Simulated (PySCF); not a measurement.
Core-level calculation, with input and output: B$_{3}$H$_{2}$O$_{3}$ (charge −1)

B$_{3}$H$_{2}$O$_{3}$, charge −1, computed with delta-SCF UKS SCAN, aug-pcX-2 on the ionised atom, aug-pcseg-1 elsewhere, spin-free X2C (PySCF 2.14.0).

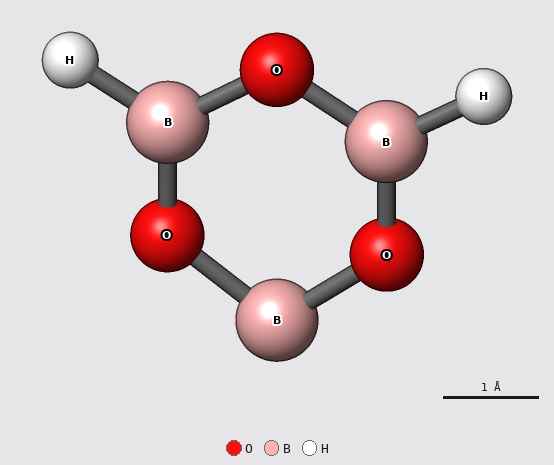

Figure 1. The structure (ball-and-stick view, seen at a tilt). Bond lengths as drawn: B–H 1.22 Å and B–O 1.34 to 1.47 Å.

Input file
```
{"job": {"kind": "xps", "holes": 5, "basis": "aug-pcX-2", "basis_other": "aug-pcseg-1"}, "charge": -1, "multiplicity": 1}
O      0.257175    -0.230148     1.486701
B      0.497474     0.846285     0.731091
O      0.205028     0.882213    -0.621446
B     -0.356921    -0.269609    -1.144062
O     -0.599797    -1.351011    -0.395986
B     -0.323813    -1.509306     1.043335
H      0.992776     1.856713     1.209147
H     -0.625656    -0.253662    -2.336649
```

The first line tells a small driver script what to run in PySCF; the rest is the geometry in Å.

Command:
```bash
OMP_NUM_THREADS=1 python <driver script> task.json out
```

Log
```
ground state, core basis on atom 1 (B), 194 functions
  cycle   1  E = -301.44536182  |g| = 1.04e+00
  cycle   2  E = -299.95365626  |g| = 2.39e+00
  cycle   3  E = -301.59698621  |g| = 4.65e-01
  cycle   4  E = -301.66480189  |g| = 1.39e-01
  cycle   5  E = -301.66771555  |g| = 1.04e-01
  cycle   6  E = -301.67010794  |g| = 1.60e-02
  cycle   7  E = -301.67017583  |g| = 7.54e-03
  cycle   8  E = -301.67019291  |g| = 2.15e-03
  cycle   9  E = -301.67019361  |g| = 1.60e-03
  cycle  10  E = -301.67019505  |g| = 3.32e-04
  E(ground) = -301.68386341 Eh
hole in B 1s of atom 1
[... 14 cycles left out ...]
  E(ion) = -294.64066849 Eh   <S^2> = 1.7802   hole on atom = 1.000   binding energy = 191.655 eV
ground state, core basis on atom 2 (O), 194 functions
[... 6 cycles left out ...]
  E(ground) = -301.71363261 Eh
hole in O 1s of atom 2
[... 15 cycles left out ...]
  E(ion) = -282.07511753 Eh   <S^2> = 0.7621   hole on atom = 1.000   binding energy = 534.391 eV
ground state, core basis on atom 4 (O), 194 functions
[... 6 cycles left out ...]
  E(ground) = -301.71341149 Eh
hole in O 1s of atom 4
[... 10 cycles left out ...]
  E(ion) = -282.11518746 Eh   <S^2> = 0.7633   hole on atom = 1.000   binding energy = 533.295 eV
ground state, core basis on atom 5 (B), 194 functions
[... 6 cycles left out ...]
  E(ground) = -301.68303578 Eh
hole in B 1s of atom 5
[... 1 cycle left out ...]
  cycle   2  E = -291.60731743  |g| = 2.24e+00
  cycle   3  E = -294.49105856  |g| = 5.26e-01
  cycle   4  E = -294.57736207  |g| = 3.99e-01
  cycle   5  E = -294.62969808  |g| = 1.50e-01
  cycle   6  E = -294.63837290  |g| = 3.64e-02
  cycle   7  E = -294.63885118  |g| = 1.65e-02
  cycle   8  E = -294.63894812  |g| = 3.65e-03
  cycle   9  E = -294.63895280  |g| = 2.42e-03
  cycle  10  E = -294.63895444  |g| = 1.07e-03
  cycle  11  E = -294.63895670  |g| = 3.81e-04
  E(ion) = -294.65408607 Eh   <S^2> = 0.7683   hole on atom = 1.000   binding energy = 191.267 eV
```

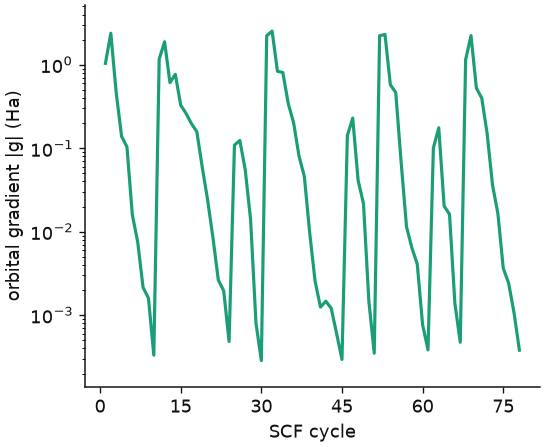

Figure 2. Convergence of the self-consistent field: orbital gradient |g| against the SCF cycle. All cycles printed in the log are drawn one after another.

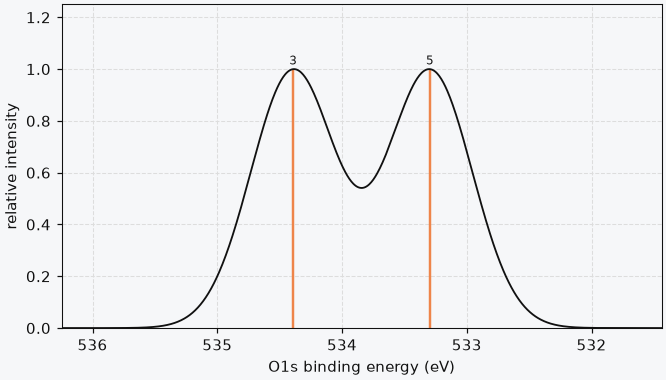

Figure 3. O1s binding energies by ΔSCF of the atoms computed, labelled by atom number, with a Gaussian envelope of 0.8 eV full width. They run from 533.29 eV (atom 5) to 534.39 eV (atom 3).

Summary

- outcome: converged
- hardware: 1 CPU thread, shared host
- wall time: 32 s
- peak memory: 0.67 GiB

The core-hole state is spin-contaminated.

Hardware used: one thread of Arm Neoverse V1. The machine was shared with other jobs.
